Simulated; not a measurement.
# Calculations on SiH₂ClF

Part 1: Relaxation

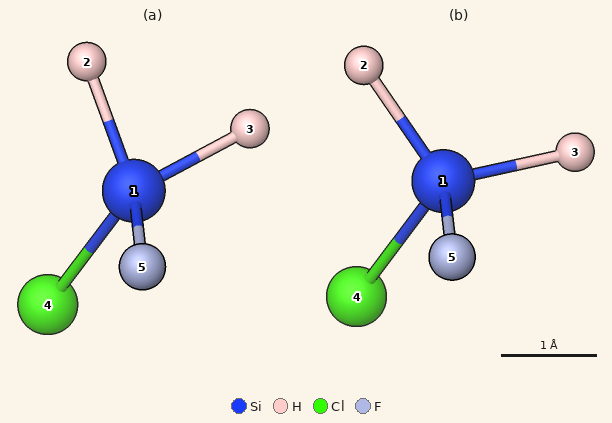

The structure of SiH₂ClF before (left) and after (right) a relaxation, at one scale.

A ball-and-stick model, seen from a free direction.

The run was meant to prepare an end point of a later path (reaction) calculation, from a guessed geometry; whether the relaxed structure still is that end point isn't judged here.

Method: RKS PBE/def2-SVP. Settings: no spin polarisation; force threshold 0.03 eV/Å; at most 50 steps.

> Describe what moved and what it gained.

The largest moves after the best rigid fit, 0.32 Å, are those of H2 and H3. By element the largest moves are H 0.32 Å, F 0.11 Å, Si 0.11 Å, Cl 0.09 Å. Near-neighbour distances that change, for instance: Si1–H2 1.451 → 1.494 Å, Si1–Cl4 2.051 → 2.066 Å, Si1–F5 1.628 → 1.632 Å. Bond angles that change, for instance: H2–Si1–H3 83.3° → 113.4°, H2–Si1–Cl4 116.1° → 108.9°, H2–Si1–F5 115.3° → 108.3°. The energy falls by 0.587 eV in 4 geometry steps. The largest force component goes from 1.6 to 0.03 eV/Å.

Part 2: Relaxation

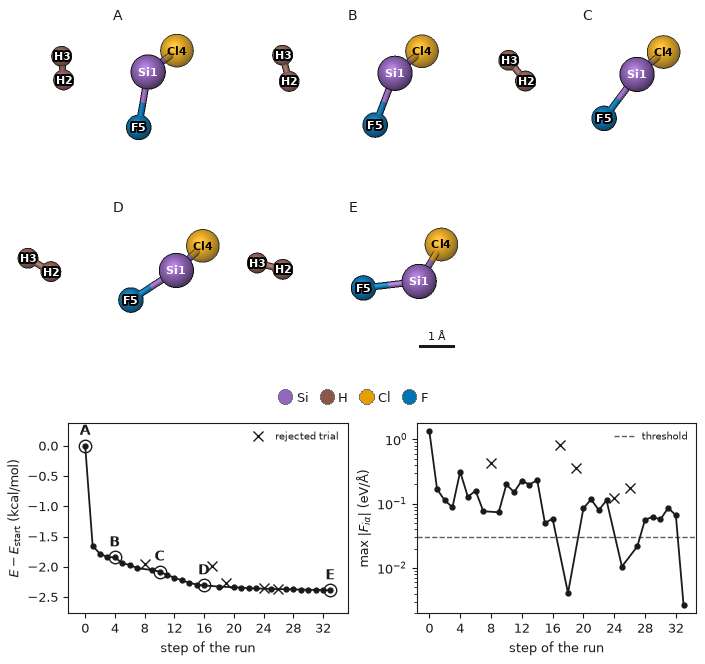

Frames of a relaxation of SiH2ClF, marked on the history of the run. The picture is a ball-and-stick view, seen at a tilt.

The run was meant to prepare an end point of a later path (reaction) calculation, from a guessed geometry; whether the relaxed structure still is that end point isn't judged here.

Level of theory: RKS PBE/def2-SVP.

Input file:
```yaml
crystal:
  periodic: [false, false, false]
  atoms:
    - { symbol: Si, position_ang: [-0.021511, -0.040785, -1.054302] }
    - { symbol: H, position_ang: [1.133857, -0.211059, 1.337706] }
    - { symbol: H, position_ang: [1.646532, 0.177705, 1.009925] }
    - { symbol: Cl, position_ang: [-1.098793, 1.698778, -0.52328] }
    - { symbol: F, position_ang: [-0.830084, -1.183939, -0.182548] }
basis:
  gaussian: { orbitals: def2-SVP }
hamiltonian:
  xc: pbe
relax:
  f_tol: 0.03
  max_steps: 50
output:
  orbitals: {}
```

Command:
```bash
dft run input.yaml --threads 1 --pin off --max-ram 2048MiB --backend cpu --events-out ev --progress --plain --runs-dir out
```

What happens along the run?

Answer. Over 28 accepted moves (33 points after the start) the energy falls by 2.39 kcal/mol. Largest force component: 1.3 eV/Å at the start, 0.0027 eV/Å at the end. The line search rejected the trial steps at points 8, 17, 19, 24, 26 of the run, counted from 0. The forces were under the threshold at step 18 (counted from 0), but the run went on from there. H3 moves most after the best rigid fit: 1.22 Å. By element the largest moves are H 1.22 Å, Si 1.16 Å, F 0.96 Å, Cl 0.86 Å. Near-neighbour distances that change, for instance: H2–H3 0.722 → 0.769 Å, Si1–Cl4 2.114 → 2.109 Å. The run took 45 s on 1 thread of Arm Neoverse V1 (shared host), peak memory 0.12 GiB. From step 0 to 4: H3 moves most (0.42 Å), energy −1.84 kcal/mol. From step 4 to 10: H3 moves most (0.29 Å), energy −0.24 kcal/mol. From step 10 to 16: H3 moves most (0.36 Å), energy −0.23 kcal/mol. From step 16 to 33: F5 moves most (0.39 Å), energy −0.08 kcal/mol.

Limits of the set-up: the start holds two separate molecules, 2.7 Å apart at their closest, whose relative position is a soft coordinate and is computed without a dispersion correction.

Part 3: Path

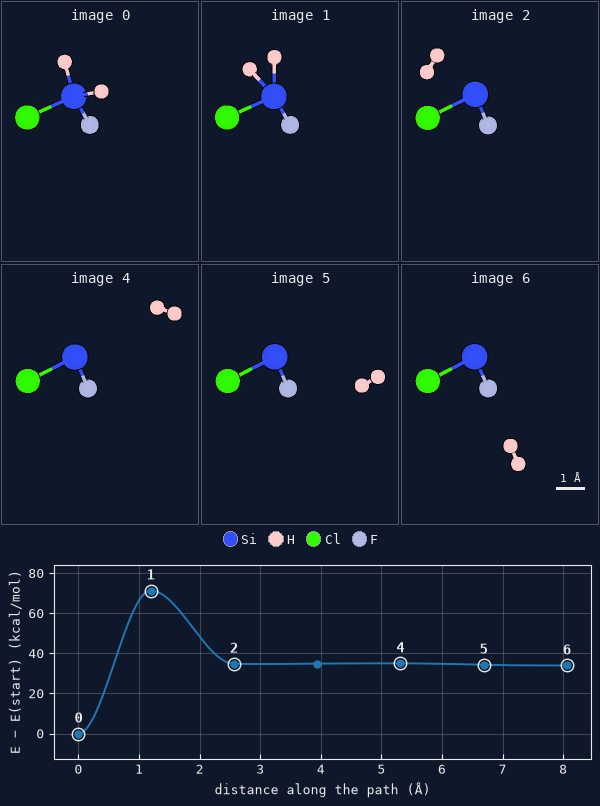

A search for the minimum-energy path of SiH2ClF by the nudged elastic band. Images are numbered from 0 (start) to 6 (end). A ball-and-stick model, seen at a tilt.

Method: RKS PBE/def2-SVP.

Input file:
```yaml
crystal:
  periodic: [false, false, false]
  atoms:
    - { symbol: Si, position_ang: [0.25005, 0.022696, 0.176941] }
    - { symbol: H, position_ang: [0.198843, 0.023374, 1.669769] }
    - { symbol: H, position_ang: [1.640523, 0.023417, -0.368716] }
    - { symbol: Cl, position_ang: [-0.747955, 1.687742, -0.528844] }
    - { symbol: F, position_ang: [-0.51146, -1.316529, -0.36165] }
basis:
  gaussian: { orbitals: def2-SVP }
hamiltonian:
  xc: pbe
neb:
  order_check: false
  images: 5
  f_tol: 0.03
  max_iterations: 60
  final_atoms:
    - { symbol: Si, position_ang: [-1.56154175, -0.10465881, -1.02568764] }
    - { symbol: H, position_ang: [1.84661781, -0.49321479, 1.07989736] }
    - { symbol: H, position_ang: [2.55345323, -0.52574215, 1.38049605] }
    - { symbol: Cl, position_ang: [-1.65469507, 1.9980596, -0.89794914] }
    - { symbol: F, position_ang: [-0.35383322, -0.43374385, 0.05074338] }
  initial_path:
    images:
      - { positions_ang: [[0.25005, 0.022696, 0.176941], [0.198843, 0.023374, 1.669769], [1.640523, 0.023417, -0.368716], [-0.747955, 1.687742, -0.528844], [-0.51146, -1.316529, -0.36165]] }
      - { positions_ang: [[0.16666843, 0.01521951, 0.11793883], [0.46566677, 0.01498048, 1.55495469], [1.621218, 0.01500995, -0.07887013], [-0.83245085, 1.70515294, -0.58857554], [-0.59110135, -1.30966288, -0.41794786]] }
      - { positions_ang: [[0.08328686, 0.00774303, 0.05893667], [0.73249054, 0.00658695, 1.44014039], [1.60191301, 0.00660289, 0.21097575], [-0.9169467, 1.72256388, -0.64830708], [-0.6707427, -1.30279676, -0.47424572]] }
      - { positions_ang: [[-9.471e-05, 0.00026654, -6.55e-05], [0.99931431, -0.00180657, 1.32532608], [1.58260801, -0.00180416, 0.50082162], [-1.00144255, 1.73997482, -0.70803863], [-0.75038406, -1.29593063, -0.53054358]] }
      - { positions_ang: [[-0.52057706, -0.03470857, -0.34193955], [1.28174881, -0.16560931, 1.24351651], [1.90622308, -0.17645016, 0.79404643], [-1.21919339, 1.82600308, -0.77134213], [-0.61820044, -1.00853504, -0.33678126]] }
      - { positions_ang: [[-1.0410594, -0.06968369, -0.68381359], [1.56418331, -0.32941205, 1.16170693], [2.22983815, -0.35109616, 1.08727124], [-1.43694423, 1.91203134, -0.83464564], [-0.48601683, -0.72113944, -0.14301894]] }
      - { positions_ang: [[-1.56154175, -0.10465881, -1.02568764], [1.84661781, -0.49321479, 1.07989736], [2.55345323, -0.52574215, 1.38049605], [-1.65469507, 1.9980596, -0.89794914], [-0.35383322, -0.43374385, 0.05074338]] }
```

Command:
```bash
dft run input.yaml --threads 1 --pin off --max-ram 2048MiB --backend cpu --events-out ev --progress --plain --runs-dir out
```

Q: Read off the barrier and say what moves.

A: Forward barrier 71.4 kcal/mol, backward barrier 37.4 kcal/mol, with image 1 at the top; the reaction energy is +34.0 kcal/mol. The path has more than one stage, and so few images may leave a stage unresolved. Breaking: 2 H–Si (1.49 → 4.02–4.79 Å). Forming: H–H (2.50 → 0.77 Å). The band converged in 22 iterations. The largest component of the band force went from 170 to 0.029 eV/Å. The climbing image converged on the top of the path. Its vibrational analysis gives one imaginary mode (1324i cm⁻¹), as a transition state must have.

The run took 2.2 min on 1 thread of Arm Neoverse V1 (shared host), peak memory 0.1 GiB.
